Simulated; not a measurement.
## Single-point calculation, with input and output: CH3Cl2Ga

The run: single-point calculation of CH3Cl2Ga, multiplicity 2, SMILES [CH3][Ga]([Cl])[Cl]. Method and program: UHF, rpa/6-31G*.

The geometry comes from this level: PBE0-D4/def2-TZVP.

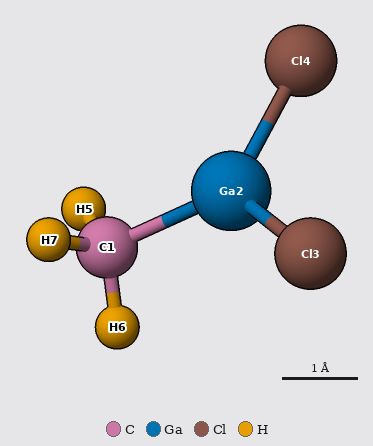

*The structure as given in the input (ball-and-stick view, seen at a tilt; atoms are numbered from 1 in the order of the input). Sticks mark near contacts.*

Input
```yaml
crystal:
  periodic: [false, false, false]
  atoms:
    - {symbol: C, position_ang: [-0.210015, 0.979231, -0.118610]}
    - {symbol: Ga, position_ang: [0.180372, -0.911056, 0.106475]}
    - {symbol: Cl, position_ang: [1.853066, -1.618317, 1.234841]}
    - {symbol: Cl, position_ang: [-1.005653, -2.471044, -0.747371]}
    - {symbol: H, position_ang: [-1.160100, 1.113497, -0.633794]}
    - {symbol: H, position_ang: [-0.245933, 1.463319, 0.858352]}
    - {symbol: H, position_ang: [0.588263, 1.444360, -0.699872]}
basis:
  gaussian: {orbitals: "6-31G*"}
magnetization: {spin_polarized: true, initial_magnetization: 1}
hamiltonian: {xc: {name: HF}}
correlation: {method: rpa}
accuracy: high
scf: {lower_state_search: off}
```

Launched with:
```bash
dft run in.yaml --threads 4 --pin off --events-out ev --progress --plain --max-ram 10444MiB
```

Log
```
Error: a molecule whose nuclei and cores have a total charge of 74 cannot have a net charge of 0 together with 1 unpaired electrons
```

Outcome

```tsv
quantity	value
outcome	refused by the program
hardware	4 threads of Arm Neoverse V1, 23 GiB of memory available, shared host
```

The input was spoiled on purpose: the charge and multiplicity don't fit the number of electrons. The program refused the input: “a molecule whose nuclei and cores have a total charge of 74 cannot have a net charge of 0 together with 1 unpaired electrons”

Cost: the run behind this (7 atoms in its input) lasted 0.05 s of wall time on 4 threads of Arm Neoverse V1. The machine was shared, and the program was a development build.
